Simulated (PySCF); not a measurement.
The calculation's input:

```
{"job": {"kind": "nmr", "xc": "PBE0", "basis": "pcSseg-1"}, "charge": 0, "multiplicity": 1}
C     -0.667658    -0.995042    -1.276739
C     -0.436103    -0.438308     0.131484
C     -1.177437    -1.332418     1.128286
Si    -1.115655     1.349319     0.235804
N     -2.775144     1.295317    -0.222245
Si     1.419073    -0.513361     0.571424
C      2.413421     0.645560    -0.587140
C      3.788674     0.620979    -0.217848
N      4.887470     0.582313     0.101567
H     -1.728922    -0.981887    -1.520247
H     -0.149384    -0.403302    -2.028251
H     -0.319033    -2.025787    -1.351155
H     -2.240066    -1.381545     0.892784
H     -1.070274    -0.961690     2.145459
H     -0.787742    -2.350011     1.101429
H     -0.506624     2.223702    -0.769490
H     -0.841474     1.868030     1.586483
H     -3.384559     0.623974     0.216515
H     -3.264480     2.167468    -0.338213
H      1.649090    -0.082480     1.954839
H      1.930229    -1.879339     0.389052
H      2.046246     1.668391    -0.507928
H      2.325598     0.327100    -1.625790
```

Command:

```sh
OMP_NUM_THREADS=1 python probes_run.py task.json out
```

Geometry: GFN2-xTB.

Level of theory: PBE0/pcSseg-1, SCF density, gas phase, non-relativistic (PySCF).

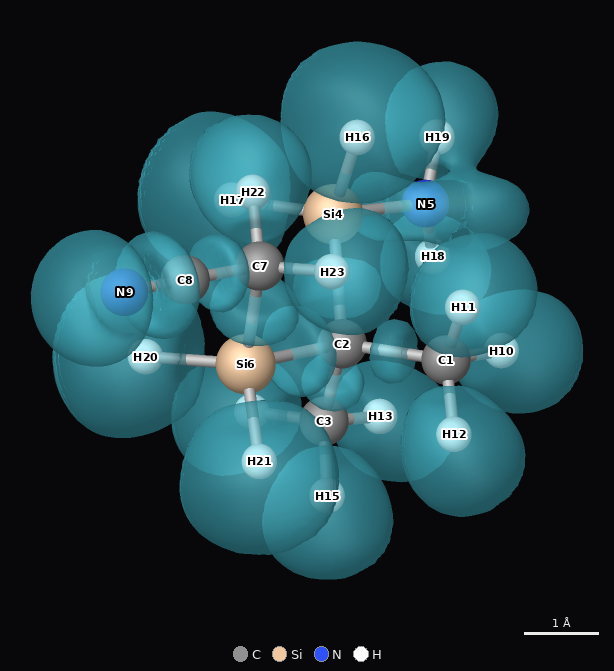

C5H14N2Si2 (SMILES CC(C)([SiH2]N)[SiH2]CC#N). Isosurface of the ELF at 0.8 (cyan), seen at an oblique angle. Only the valence region is drawn (cores and ρ < 0.01 e/Å³ removed).

Describe the localisation domains.

Answer. At this value the surface marks out three regions between bonded C–C atoms (shared pairs), one region between bonded C–N atoms (shared pairs), three regions between bonded C–Si atoms (shared pairs), twelve regions around hydrogen nuclei, one lobe on N, pointing away from the bonds (lone pairs) and one joined region spread over several atoms (H, N), in which their bonds and any lone pairs are merged. Profiles from the grid: C–N (1.14 Å): the ELF peaks at about 0.90 between the atoms (a multiple bond). C–C (1.42 Å): the ELF peaks at about 0.95 between the atoms, as expected for a covalent bond.

Run time: the PBE0/pcSseg-1 NMR shielding run behind this (23 atoms in its input) took 2 min on one thread of Arm Neoverse N1, with a peak memory of 1.1 GiB. The host was shared, so the time is rough.
